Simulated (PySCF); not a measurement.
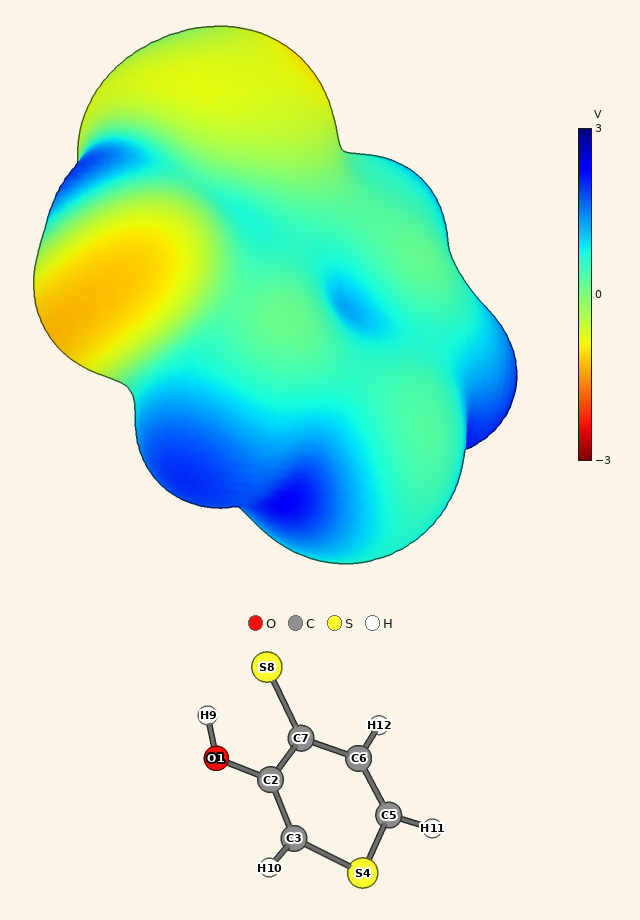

Figure. C5H4OS2 (SMILES Oc1csccc1=S). The molecular electrostatic potential painted on the density surface at 0.004 e/bohr³, seen at a tilt; red is negative and blue positive. The bare structure is drawn below in the same view.

Geometry: GFN2-xTB.

These are results of PBE0/pcSseg-1, SCF density, gas phase, non-relativistic (PySCF 2.14.0), not measurements.

```yaml
atoms:
  - { symbol: O, position_ang: [2.3251, 0.1939, -0.4501] }
  - { symbol: C, position_ang: [1.0332, -0.1099, -0.2810] }
  - { symbol: C, position_ang: [0.5868, -1.3301, -0.6734] }
  - { symbol: S, position_ang: [-1.0361, -1.8805, -0.5297] }
  - { symbol: C, position_ang: [-1.8134, -0.5319, 0.1934] }
  - { symbol: C, position_ang: [-1.1987, 0.6231, 0.5219] }
  - { symbol: C, position_ang: [0.1801, 0.8922, 0.3177] }
  - { symbol: S, position_ang: [0.8631, 2.3517, 0.7531] }
  - { symbol: H, position_ang: [2.4435, 1.1103, -0.1061] }
  - { symbol: H, position_ang: [1.2627, -2.0434, -1.1146] }
  - { symbol: H, position_ang: [-2.8653, -0.6906, 0.3678] }
  - { symbol: H, position_ang: [-1.7799, 1.4145, 0.9749] }
```

Q: Describe the electrostatic potential map.

A: The most negative region (about −1.3 V) lies over O1 and S8, the most positive (about +2.3 V) over S4, C5 and H11.

Q: How polar is the molecule by this calculation?

A: Its dipole moment is 3.91 D.

Cost: the PBE0/pcSseg-1 NMR shielding run behind this (12 atoms in its input) took 53 s of wall time on one thread (processor not recorded).
